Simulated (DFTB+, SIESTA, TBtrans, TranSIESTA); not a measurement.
# Transport through biphenyldithiolate between two C chains (relaxed at zero bias, lead layers held), part 3 of 6

A study of how the conductance of biphenyldithiolate between two C chains (relaxed at zero bias, lead layers held) changes with the level of theory. The current runs along the third cell vector; the first and last atoms are layers of the leads.

SIESTA 5.4.2, TranSIESTA 5.4.2, TBtrans 5.4.2, DFTB+ 25.1 with libNEGF and DFTB+ 25.1; PBE, numerical atomic orbitals (DZP), PseudoDojo norm-conserving files converted to PSML; other levels are named step by step (the session's first sound run).

So far, conductance (G₀): step 5 (T(E) at 0 V, case PBE, DZP) 0.00796. Also open channels of the lead: step 5 2.00.

**6. Self-consistent junction under bias, bias 0.25 V**

This step: PBE, numerical atomic orbitals (DZP), PseudoDojo norm-conserving files converted to PSML; open system by non-equilibrium Green functions (TranSIESTA 5.4.2).

The lower lead's level is set to +0.125 eV and the upper one's to -0.125 eV. The run starts from the density of the voltage before, since a large jump in bias often fails to converge.

File DEV.fdf:

```
SystemLabel DEV
NumberOfAtoms 38
NumberOfSpecies 3
%block ChemicalSpeciesLabel
  1 6 C
  2 16 S
  3 1 H
%endblock ChemicalSpeciesLabel
LatticeConstant 1.0 Ang
%block LatticeVectors
  11.838999 0.000000 0.000000
  0.000000 9.792978 0.000000
  0.000000 0.000000 32.298288
%endblock LatticeVectors
AtomicCoordinatesFormat Ang
%block AtomicCoordinatesAndAtomicSpecies
  5.919500 4.896489 0.640000 1
  5.919500 4.896489 1.920000 1
  5.919500 4.896489 3.200000 1
  5.919500 4.896489 4.480000 1
  5.919500 4.896489 5.760000 1
  5.919500 4.896489 7.040000 1
  5.770559 4.901254 8.373270 1
  5.654475 4.895003 9.659468 1
  4.497644 4.737946 10.861957 2
  5.109406 4.679999 12.557949 1
  6.990664 5.819412 12.551912 3
  3.276956 3.538834 12.922313 3
  6.252217 5.262494 13.164188 1
  4.165781 4.012617 13.390047 1
  6.440039 5.145094 14.564832 1
  4.352323 3.924872 14.783678 1
  7.329334 5.621198 15.028686 3
  3.611827 3.364973 15.391321 3
  5.501261 4.482316 15.410048 1
  7.729063 3.509233 16.712891 3
  5.716903 4.358710 16.896118 1
  6.939576 3.849989 17.414386 1
  3.749389 5.128858 17.474360 3
  4.717137 4.729896 17.843963 1
  7.155816 3.731885 18.803581 1
  8.115123 3.316339 19.177040 3
  4.923192 4.620623 19.241159 1
  6.155886 4.122434 19.737662 1
  4.120497 4.919318 19.946087 3
  6.568041 3.612337 21.420631 2
  6.003125 4.613548 22.641853 1
  5.962890 4.736635 23.926209 1
  5.919500 4.896489 25.258288 1
  5.919500 4.896489 26.538288 1
  5.919500 4.896489 27.818288 1
  5.919500 4.896489 29.098288 1
  5.919500 4.896489 30.378288 1
  5.919500 4.896489 31.658288 1
%endblock AtomicCoordinatesAndAtomicSpecies
XC.Functional GGA
XC.Authors PBE
PAO.BasisSize DZP
PAO.EnergyShift 0.01 Ry
PAO.SplitNorm 0.15
Mesh.Cutoff 250 Ry
ElectronicTemperature 300 K
Spin non-polarized
MaxSCFIterations 120
SCF.MustConverge true
SCF.DM.Tolerance 0.002
SCF.H.Tolerance 0.03 eV
TS.SCF.DM.Tolerance 0.0001
TS.SCF.H.Tolerance 3.675e-04 Ry
SCF.Mixer.Method Pulay
SCF.Mixer.Weight 0.1
SCF.Mixer.History 4
WriteMullikenPop 1
%block kgrid.MonkhorstPack
  1 0 0 0.0
  0 1 0 0.0
  0 0 5 0.0
%endblock kgrid.MonkhorstPack
%block TS.Elecs
  Left
  Right
%endblock TS.Elecs
%block TS.Elec.Left
  HS ELEC.TSHS
  DM-init bulk
  chemical-potential Left
  semi-inf-direction -A3
  electrode-position 1
  bulk true
  Eta 0.0001 eV
  Out-of-core true
  tbt.Out-of-core false
%endblock TS.Elec.Left
%block TS.Elec.Right
  HS ELEC.TSHS
  DM-init bulk
  chemical-potential Right
  semi-inf-direction +A3
  electrode-position end -1
  bulk true
  Eta 0.0001 eV
  Out-of-core true
  tbt.Out-of-core false
%endblock TS.Elec.Right
%block TS.ChemPots
  Left
  Right
%endblock TS.ChemPots
%block TS.ChemPot.Left
  mu V/2
  contour.eq
    begin
      C-Left
      T-Left
    end
%endblock TS.ChemPot.Left
%block TS.Contour.C-Left
  part circle
  from -40.0 eV + V/2 to -10 kT + V/2
  points 25
  method g-legendre
%endblock TS.Contour.C-Left
%block TS.Contour.T-Left
  part tail
  from prev to inf
  points 10
  method g-fermi
%endblock TS.Contour.T-Left
%block TS.ChemPot.Right
  mu -V/2
  contour.eq
    begin
      C-Right
      T-Right
    end
%endblock TS.ChemPot.Right
%block TS.Contour.C-Right
  part circle
  from -40.0 eV - V/2 to -10 kT - V/2
  points 25
  method g-legendre
%endblock TS.Contour.C-Right
%block TS.Contour.T-Right
  part tail
  from prev to inf
  points 10
  method g-fermi
%endblock TS.Contour.T-Right
TS.Elecs.Neglect.Principal true
TS.Contours.Eq.Pole 2.5 eV
%block TS.Contours.nEq
  neq
%endblock TS.Contours.nEq
%block TS.Contour.nEq.neq
  part line
  from -|V|/2 - 5 kT to |V|/2 + 5 kT
  delta 0.02 eV
  method mid-rule
%endblock TS.Contour.nEq.neq
SaveElectrostaticPotential true
DM.UseSaveDM true
SolutionMethod transiesta
TS.Voltage 0.25 eV
TS.SCF.dQ.Converge false
TS.Contours.nEq.Eta 0.005 eV
```

The run is started by

```sh
OMP_NUM_THREADS=1 mpirun -n 2 siesta DEV.fdf > dzp.scf0.25.out
```

Log:

```text
[set-up: chosen lines alone; mixer, timer, moment and ruler lines and repeats of a warning are left out throughout]
                           *  WELCOME TO SIESTA  *
reinit: Reading from file DEV.fdf
reinit: System Label: DEV
# WARNING: This information might be incomplete!
siesta: System type = chain
initatomlists: Number of atoms, orbitals, and projectors:     38   430   300
redata: Spin configuration                          = none
redata: Mesh Cutoff                                 =   250.0000 Ry
redata: Max. number of SCF Iter                     =      120
Total number of electrons:   132.000000
siesta: k-grid: Number of k-points = 3
ts: Voltage                                         =    0.2500 Volts
ts: Electronic temperature                          =  300.000000 K
ts: Solution method                                 =    BTD
ts:           >> Electrodes <<
ts: >> Left
ts:   Semi-infinite direction for electrode         = negative wrt. E3
ts:   Chemical shift                                =    0.125000 eV
ts:   Electronic temperature                        =  300.000000 K
ts:   Bulk H, S in electrode region                 =    T
ts: >> Right
ts:   Semi-infinite direction for electrode         = positive wrt. E3
ts:   Chemical shift                                =   -0.125000 eV
ts:   Electronic temperature                        =  300.000000 K
ts:   Bulk H, S in electrode region                 =    T
ts:            >> Residual contour <<
ts:    Number of poles                              =   16
ts:    Number of poles                              =   16
ts:          >> Equilibrium contour <<
ts:         >> non-Equilibrium contour <<
 Left principal cell is perfect!
 Right principal cell is perfect!
Attempting to read DM, EDM from TSDE file... Succeeded...
                     *  WELCOME TO TRANSIESTA  *
InitMesh: MESH = 120 x 96 x 320 = 3686400
InitMesh: Mesh cutoff (required, used) =   250.000   265.592 Ry
[...]
transiesta: Charge distribution, target =    132.00000
Total charge                  [Q]  :    131.86585
Device                        [D]  :     82.42514
Left                          [E1] :    22.36469
Left                 / device [C1] :     1.54747
Right                         [E2] :    22.36469
Right                / device [C2] :     1.52856
Other                         [O]  :      1.63531
Excess charge                [dQ]  : -1.34149E-01
ts-q:         D        E1        C1        E2        C2         dQ
ts-q:    82.428    22.365     1.588    22.365     1.462 -0.157E+00
[...]
iscf     Eharris(eV)        E_KS(eV)     FreeEng(eV)     dDmax    Ef(eV) dHmax(eV)
ts-scf:    1    -6509.460088    -6510.385884    -6510.385884  0.091781 -4.661800  2.146930
ts-q:    82.455    22.365     1.374    22.365     1.609 -0.196E+00
ts-scf:    2    -6504.498786    -6508.694944    -6508.694944  0.326341 -4.661800  5.032537
ts-q:    82.482    22.365     1.570    22.365     1.543 -0.393E-01
ts-scf:    3    -6514.957212    -6512.507426    -6512.507426  0.264838 -4.661800  0.740179
ts-q:    82.445    22.365     1.559    22.365     1.530 -0.102E+00
ts-scf:    4    -6510.520846    -6511.528954    -6511.528954  0.026329 -4.661800  0.342352
ts-q:    82.417    22.365     1.546    22.365     1.523 -0.149E+00
ts-scf:    5    -6510.020217    -6510.785166    -6510.785166  0.021842 -4.661800  0.096881
ts-q:    82.426    22.365     1.549    22.365     1.527 -0.133E+00
ts-scf:    6    -6511.281342    -6511.031039    -6511.031039  0.005406 -4.661800  0.010628
ts-q:    82.425    22.365     1.548    22.365     1.527 -0.135E+00
ts-scf:    7    -6510.967467    -6510.999554    -6510.999554  0.000928 -4.661800  0.017164
ts-q:    82.426    22.365     1.549    22.365     1.527 -0.134E+00
ts-scf:    8    -6511.047531    -6511.023354    -6511.023354  0.001048 -4.661800  0.002943
ts-q:    82.426    22.365     1.549    22.365     1.527 -0.134E+00
ts-scf:    9    -6511.022789    -6511.023064    -6511.023064  0.000099 -4.661800  0.001935
SCF Convergence by DM+H criterion
max |DM_out - DM_in|         :     0.0000994638
max |H_out - H_in|      (eV) :     0.0019347021
     Q(TS) - Q(dev)          :    -0.1338649704
SCF cycle converged after 9 iterations
[...]
siesta: E_KS(eV) =            -5283.2368
[...]
Max    2.244110    constrained
[...]
Max    2.093671    constrained
[...]
transiesta: Charge distribution, target =    132.00000
Total charge                  [Q]  :    131.86614
Device                        [D]  :     82.42560
Left                          [E1] :    22.36469
Left                 / device [C1] :     1.54892
Right                         [E2] :    22.36469
Right                / device [C2] :     1.52693
Other                         [O]  :      1.63531
Excess charge                [dQ]  : -1.33865E-01
[...]
siesta: Final energy (eV):
siesta:  Band Struct. =   -1709.619012
siesta:       Kinetic =    3390.008625
siesta:       Hartree =    9514.287999
siesta:         Edftu =       0.000000
siesta:       Eso     =       0.000000
siesta:    Ext. field =       0.000000
siesta:         Exch. =   -1695.504071
siesta:         Corr. =    -156.104590
siesta:     Bulk bias =       0.000000
siesta:   Exch.-corr. =   -1851.608660
siesta:  Ion-electron =  -22119.727082
siesta:       Ion-ion =    5783.802360
siesta:       Ekinion =       0.000000
siesta: D3 dispersion =       0.000000
siesta:         Total =   -5283.236759
ts:         E-dN  =       0.232087
ts:     Band Stru =   -1114.119661
ts:       Kinetic =    2099.665949
ts:      Ion-elec =  -22057.170712
ts:         Total =   -6511.023064
siesta:         Fermi =      -4.661800
[...]
WARNING: BASIS_ENTHALPY and BASIS_HARRIS_ENTHALPY files are deprecated. They will be removed in future releases.
[...]
dhscf: Vacuum level (max, mean) =    0.055047   -0.363594 eV
[...]
Job completed
Job completed
```

It took 25 s on 2 MPI ranks of AMD EPYC 9R14 (Zen 4), shared host; peak memory 0.93 GiB.

Electrostatic, mean over the points within 1.5 Å of the atoms' projections. The potential energy less that at 0 V, bias 0.25 V by z:

```
z (Å)  potential energy less that at 0 V, bias 0.25 V (eV)
  0.0                                                0.125
  2.5                                                0.118
  5.0                                                0.112
  7.5                                                0.110
 10.0                                               0.0941
 12.5                                               0.0548
 15.0                                               0.0254
 17.5                                              -0.0261
 20.0                                              -0.0575
 22.5                                              -0.0959
 25.0                                               -0.111
 27.5                                               -0.113
 30.0                                               -0.119
```

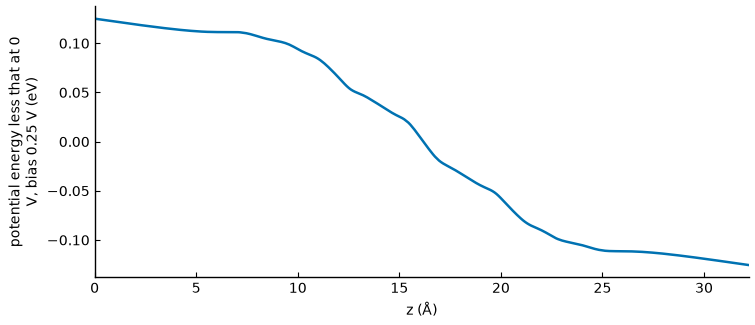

Potential energy less that at 0 V, bias 0.25 V against z.

The open region is not held to a fixed charge; it ends 0.13 electron under neutrality, which is much: levels can be shifted.

**7. Transmission and current under bias, case PBE, DZP, bias 0.25 V**

This step: PBE, numerical atomic orbitals (DZP), PseudoDojo norm-conserving files converted to PSML; open system by non-equilibrium Green functions (TBtrans 5.4.2).

The transmission is formed anew from the Hamiltonian under bias, and the current is its integral weighted by the difference of the leads' Fermi functions.

File TBT.fdf:

```
TS.Voltage 0.25 eV
%block TBT.k
  1 0 0 0.0
  0 1 0 0.0
  0 0 1 0.0
%endblock TBT.k
%block TBT.Contour.line
  from -2.0125 eV to 2.0125 eV
  delta 0.025 eV
  method mid-rule
%endblock TBT.Contour.line
TBT.T.Bulk true
TBT.DOS.Gf true
TBT.T.Eig 3
TBT.Elecs.Eta 0.0001 eV
TBT.DOS.A true
TBT.Current.Orb true
%include DEV.fdf
```

The run is started by

```sh
OMP_NUM_THREADS=1 mpirun -n 2 tbtrans TBT.fdf > dzp.tbt0.25.out
```

Log:

```text
[set-up: chosen lines alone; mixer, timer, moment and ruler lines and repeats of a warning are left out throughout]
                           *  WELCOME TO TBtrans  *
reinit: Reading from file TBT.fdf
reinit: System Label: DEV
tbt: Number of transport k-points = 1
tbt: Electronic temperature (reference)             =  300.0000 K
tbt: Voltage                                        =    0.2500 Volts
tbt:           >> Electrodes <<
tbt: >> Left
tbt:   Chemical shift                               =    0.125000 eV
tbt:   Electronic temperature                       =  300.000000 K
tbt:   Electrode self-energy imaginary Eta          =  0.1000E-03 eV
tbt: >> Right
tbt:   Chemical shift                               =   -0.125000 eV
tbt:   Electronic temperature                       =  300.000000 K
tbt:   Electrode self-energy imaginary Eta          =  0.1000E-03 eV
ts:              >> TBtrans contour <<
 Left principal cell is perfect!
 Right principal cell is perfect!
Region (26): [A]-device
  [ 7 -- 32 ]
  [ 1 -- 6 ]
  [ 33 -- 38 ]
  [ 27 -- 32 ]
Region (4): [TRI] device region
tbt: [memory] sum of electrode and sparse: 3.213 MB
tbt: Estimated file size of DEV.TBT.nc: 28.898 MB
[...]
Currents (ensure entire Fermi function window):
Left -> Right, V [V] / I [A]: 0.250000     V / 0.781902E-07 A
Left -> Right, V [V] / P [W]: 0.250000     V / -.103668E-07 W
```

It took 4 s on 2 MPI ranks; peak memory 0.21 GiB.

This step gave:

* transmission at the Fermi level: 0.007981
* current: 1.56e-7 A, both spins

One spin; bias 0.25 V. Transmission against energy, zero at the mean Fermi level:

```
energy (eV)  transmission
    -2.0000         0.806
    -1.7500         0.550
    -1.5000         0.290
    -1.2500         0.132
    -1.0000        0.0605
    -0.7500        0.0303
    -0.5000        0.0171
    -0.2500        0.0110
     0.0000       0.00798
     0.2500       0.00661
     0.5000       0.00624
     0.7500       0.00681
     1.0000       0.00879
     1.2500        0.0140
     1.5000        0.0307
     1.7500         0.119
     2.0000         0.959
```

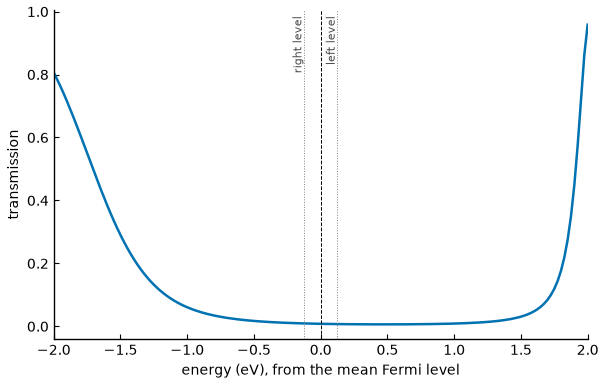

Transmission against energy.

The current is 0.156 μA for both spins, so I/V is 0.00807 G0. TBtrans prints one spin, half of that. By hand: Landauer's sum over the window from -0.125 to 0.125 eV: T at five even points is 0.00920, 0.00854, 0.00798, 0.00752, 0.00715, Simpson's rule gives a mean of 0.00805, and I ≈ 77.48 µS × 0.00805 × 0.25 V = 0.156 μA, with sharp Fermi edges.

**8. Self-consistent junction under bias, bias 0.5 V**

This step: PBE, numerical atomic orbitals (DZP), PseudoDojo norm-conserving files converted to PSML; open system by non-equilibrium Green functions (TranSIESTA 5.4.2).

The bias moves on to 0.5 V from the last converged density.

Changes to DEV.fdf since step 6:

```diff
@@ -162,3 +162,3 @@
 SolutionMethod transiesta
-TS.Voltage 0.25 eV
+TS.Voltage 0.5 eV
 TS.SCF.dQ.Converge false
```

The run is started by

```sh
OMP_NUM_THREADS=1 mpirun -n 2 siesta DEV.fdf > dzp.scf0.5.out
```

Log:

```text
[...]
initatomlists: Number of atoms, orbitals, and projectors:     38   430   300
siesta: k-grid: Number of k-points = 3
ts: Voltage                                         =    0.5000 Volts
Attempting to read DM, EDM from TSDE file... Succeeded...
InitMesh: MESH = 120 x 96 x 320 = 3686400
[...]
iscf     Eharris(eV)        E_KS(eV)     FreeEng(eV)     dDmax    Ef(eV) dHmax(eV)
[...]
ts-scf:    6    -6511.258187    -6511.026207    -6511.026207  0.004961 -4.661800  0.010625
ts-q:    82.425    22.365     1.550    22.365     1.525 -0.135E+00
[...]
ts-q:    82.426    22.365     1.550    22.365     1.525 -0.134E+00
ts-scf:    9    -6511.018644    -6511.018751    -6511.018751  0.000080 -4.661800  0.001837
[...]
SCF Convergence by DM+H criterion
max |DM_out - DM_in|         :     0.0000802102
max |H_out - H_in|      (eV) :     0.0018368562
     Q(TS) - Q(dev)          :    -0.1337133039
SCF cycle converged after 9 iterations
Total charge                  [Q]  :    131.86629
Excess charge                [dQ]  : -1.33713E-01
siesta:         Total =   -5283.232445
siesta:         Fermi =      -4.661800
dhscf: Vacuum level (max, mean) =    0.180051   -0.363281 eV
Job completed
```

Wall time 26 s (2 MPI ranks); peak memory 0.88 GiB.

Electrostatic, mean over the points within 1.5 Å of the atoms' projections. Potential energy less that at 0 V, bias 0.5 V against z:

```
z (Å)  potential energy less that at 0 V, bias 0.5 V (eV)
    0                                               0.250
    2                                               0.238
    4                                               0.228
    6                                               0.222
    8                                               0.214
   10                                               0.188
   12                                               0.130
   14                                              0.0748
   16                                             0.00992
   18                                             -0.0644
   20                                              -0.115
   22                                              -0.181
   24                                              -0.211
   26                                              -0.223
   28                                              -0.228
   30                                              -0.238
   32                                              -0.250
```

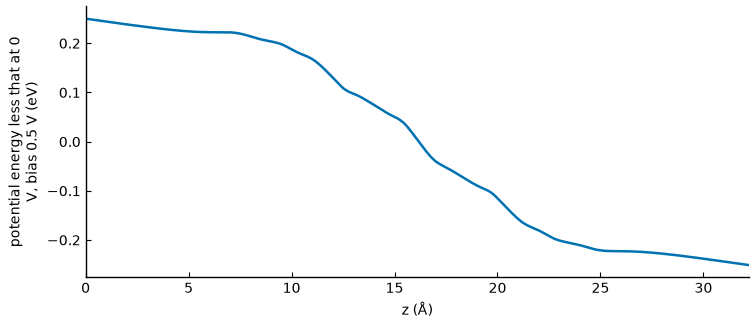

Potential energy less that at 0 V, bias 0.5 V against z.

The open region is not held to a fixed charge; it ends 0.13 electron under neutrality, which is much: levels can be shifted.

**9. Transmission and current under bias, case PBE, DZP, bias 0.5 V**

This step: PBE, numerical atomic orbitals (DZP), PseudoDojo norm-conserving files converted to PSML; open system by non-equilibrium Green functions (TBtrans 5.4.2).

Changes to TBT.fdf since step 7:

```diff
@@ -1,2 +1,2 @@
-TS.Voltage 0.25 eV
+TS.Voltage 0.5 eV
 %block TBT.k
```

The run is started by

```sh
OMP_NUM_THREADS=1 mpirun -n 2 tbtrans TBT.fdf > dzp.tbt0.5.out
```

Log:

```text
[set-up: chosen lines alone; mixer, timer, moment and ruler lines and repeats of a warning are left out throughout]
                           *  WELCOME TO TBtrans  *
reinit: Reading from file TBT.fdf
reinit: System Label: DEV
tbt: Number of transport k-points = 1
tbt: Electronic temperature (reference)             =  300.0000 K
tbt: Voltage                                        =    0.5000 Volts
tbt:           >> Electrodes <<
tbt: >> Left
tbt:   Chemical shift                               =    0.250000 eV
tbt:   Electronic temperature                       =  300.000000 K
[...]
tbt:   Chemical shift                               =   -0.250000 eV
tbt:   Electronic temperature                       =  300.000000 K
tbt:   Electrode self-energy imaginary Eta          =  0.1000E-03 eV
ts:              >> TBtrans contour <<
 Left principal cell is perfect!
 Right principal cell is perfect!
Region (26): [A]-device
  [ 7 -- 32 ]
  [ 1 -- 6 ]
  [ 33 -- 38 ]
  [ 27 -- 32 ]
Region (4): [TRI] device region
tbt: [memory] sum of electrode and sparse: 3.213 MB
tbt: Estimated file size of DEV.TBT.nc: 28.898 MB
[...]
Currents (ensure entire Fermi function window):
Left -> Right, V [V] / I [A]: 0.500000     V / 0.161951E-06 A
Left -> Right, V [V] / P [W]: 0.500000     V / -.443453E-07 W
```

The job ended after 4 s (2 MPI ranks; peak memory 0.21 GiB).

One spin; bias 0.5 V. The transmission by energy, zero at the mean Fermi level:

```csv
energy (eV),transmission
-2.000,0.796
-1.500,0.283
-1.000,0.0605
-0.500,0.0173
0.000,0.00807
0.500,0.00631
1.000,0.00889
1.500,0.0315
2.000,0.950
```

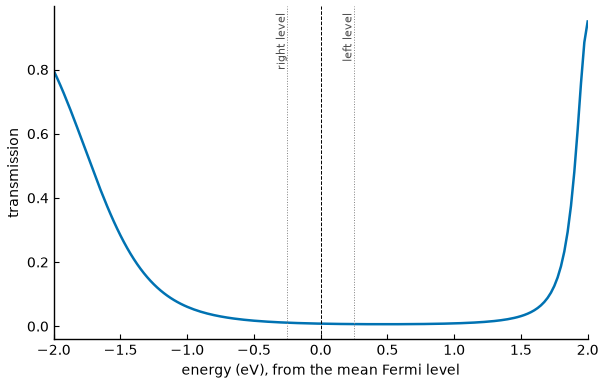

Transmission against energy.

The current is 0.324 μA for both spins, so I/V is 0.00836 G0. TBtrans prints one spin, half of that.

**10. The I-V curve, case PBE, DZP**

This step: PBE, numerical atomic orbitals (DZP), PseudoDojo norm-conserving files converted to PSML; open system by non-equilibrium Green functions (SIESTA post-processed).

The currents of all voltages are gathered, beside the estimate that a fixed zero-bias T(E) would give.

The current through one cell, both spins by bias:

| bias (V) | self-consistent (nA) | from the zero-bias transmission (nA) |
| --- | --- | --- |
| 0.000 | 0 | 0 |
| 0.250 | 156 | 155 |
| 0.500 | 324 | 318 |

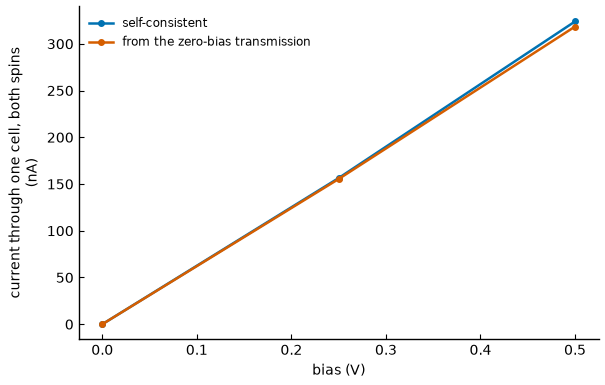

Current through one cell, both spins, plotted against bias.

[end of part 3 of 6]

[Logs are printed without paths, hosts, clocks, repeated set-up lines and the standing remarks that a program may print on its own settings, such as how far it seeks lower states.]

[Hosts, paths, dates, database ids (printed as entryN), source tags and the programs' standing remarks are cut or masked in the printed files.]

[The hand estimate by Mott's formula is printed only where it lies within 25 % of the full integral.]
